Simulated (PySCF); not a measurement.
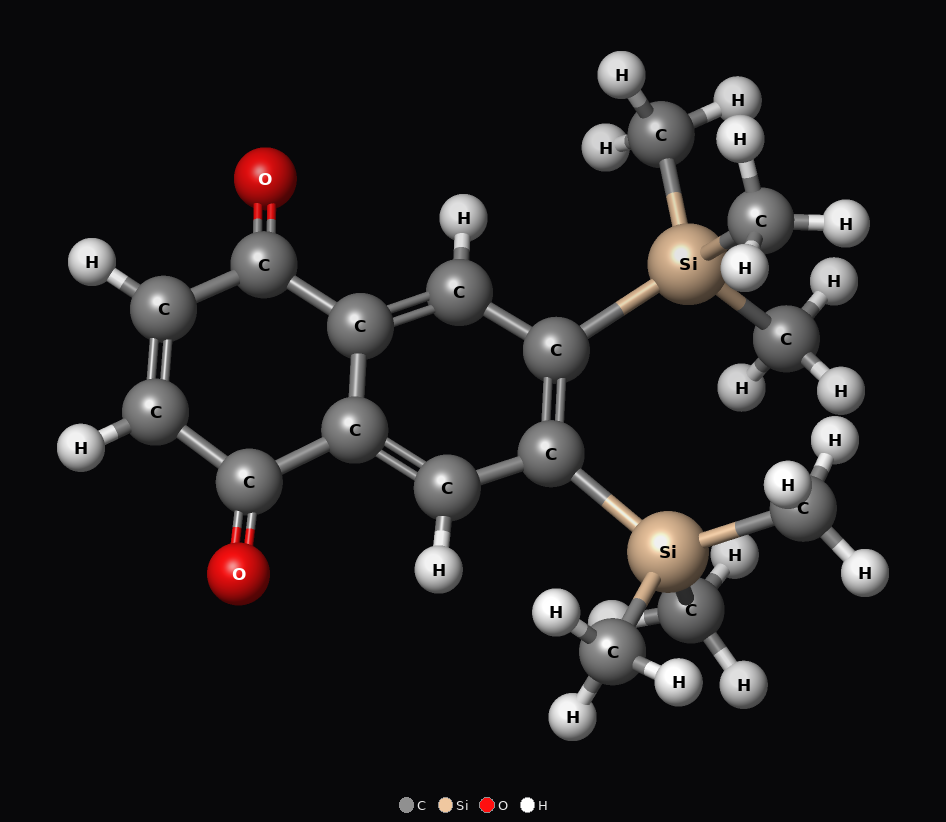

Geometry: a frame of a GFN2-xTB molecular-dynamics simulation, not a minimum. Method: PBE/6-31G*, gas phase (PySCF 2.14.0). Excitations: vertical, Tamm–Dancoff approximation.

Q: What is the brightest of the 5 lowest singlets?

A: 2.99 eV.

Q: Estimate the HOMO–LUMO gap.

A: 1.88 eV.

Q: What is the dipole moment?

A: 2.38 D.

Q: Give the lowest vertical singlet excitation at this level.

A: 2.05 eV.

The PySCF run behind this (42 atoms in its input) needed 43 s on one thread of Arm Neoverse N1, with a peak memory of 0.61 GiB. The host was shared, so the time is rough.
